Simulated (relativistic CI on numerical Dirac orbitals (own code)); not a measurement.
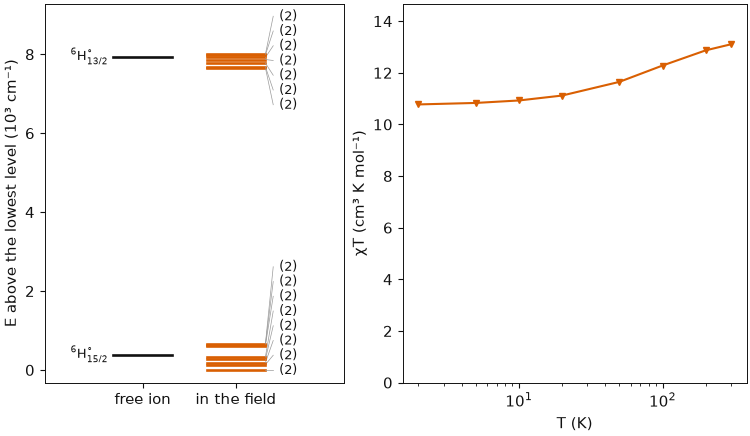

Levels and susceptibility of an f-shell ion of charge +3 in a field of C2v symmetry with B20 = −80, B22 = 240, B40 = −1,740, B42 = −350, B44 = 1,690, B60 = 1,250, B62 = −520, B64 = 340, B66 = −230 cm⁻¹ (Wybourne parameters). Labels give the double-group representation and, in brackets, the degeneracy; the lowest 15 of 1001 levels are drawn. The calculation used Dirac CI, KLI exchange-only orbitals, Breit term, model QED, unscaled Slater integrals (radial Dirac CI code). One open-shell configuration in a parametric field without covalency; powder susceptibility by Van Vleck's formula.

**Which ion is it? Describe its ground state.**

Cf IV (Cf³⁺), 5f⁹. The free ion's lowest level is ⁶H°₁₅/₂. The ground level is a Kramers doublet, with total spin S = 2.28 and J = 7.50 (from expectation values); its principal g values, for an effective spin of 1/2, are 0.26, 0.43 and 18.52. The next level lies at 135 cm⁻¹. The field lowers the ground state by 380 cm⁻¹ against the free ion. χT is 10.8 cm³ K mol⁻¹ at 2 K, 11.6 at 50 K and 13.1 at 300 K, an effective moment of 10.24 μB at room temperature.
